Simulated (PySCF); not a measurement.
SbF (triplet)

| atom | x (Å) | y (Å) | z (Å) |
| --- | --- | --- | --- |
| Sb | 0.0000 | 0.0000 | -0.2618 |
| F | 0.0000 | 0.0000 | 1.6662 |

Core potentials replace the inner electrons of Sb.

Theory: PBE0/def2-TZVPPD, non-relativistic Hamiltonian with scalar-relativistic core potentials where named, at a bond length of 1.928 Å (PySCF).

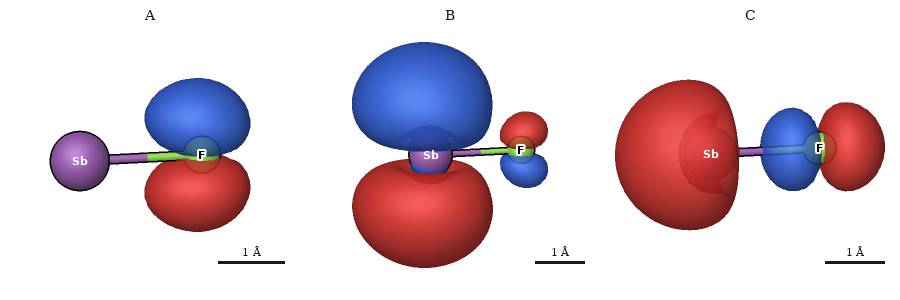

Figure 1. Three frontier β-spin orbitals, each drawn at the value that holds 80 % of its norm (red and blue are the two phases), in no order; of a degenerate pair one member is drawn.

Label each orbital by symmetry, say whether it is occupied, and order them by energy.

Answer. Orbital A: π, occupied in this spin, −11.21 eV; mainly on F (95 %).
Orbital C: σ, occupied in this spin, −10.70 eV; shared between the atoms (Sb 55 %, F 45 %).
Orbital B: π, empty in this spin, −2.86 eV; mainly on Sb (95 %).

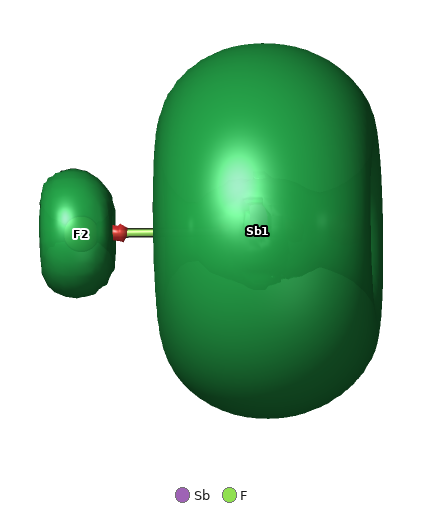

Figure 2. Isosurfaces of the spin density (α minus β) at +0.02 (green) and −0.02 e/Å³ (red), seen from one side.

Which atoms carry the spin?

Answer. The unpaired spin (2 electrons) lies mostly on Sb1 (about 1.9) and F2 (about 0.1), in electrons by Hirshfeld's partition.

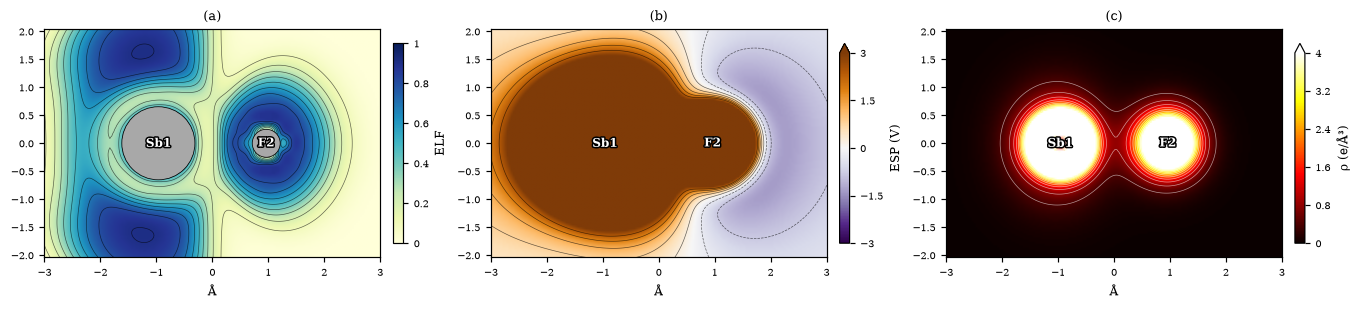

Figure 3. (a) electron localisation function; (b) molecular electrostatic potential; (c) electron density on a plane that holds the molecular axis. Grey discs cover the atomic cores in the ELF map.

Interpret the plot.

Answer.
- The plane passes through Sb and F nuclei.
- Sb–F (1.93 Å): the density is about 0.83 e/Å³ at the midpoint; the ELF peaks at about 0.80 in the valence shell of F, 0.6 Å from its nucleus, and drops to about 0.15 between the two atoms.
- The ELF also peaks beside F2, away from the bonds: non-bonding electrons, paired or unpaired.
- Outside the dense part of the molecule the potential is most negative (−1.3 V) near F2.
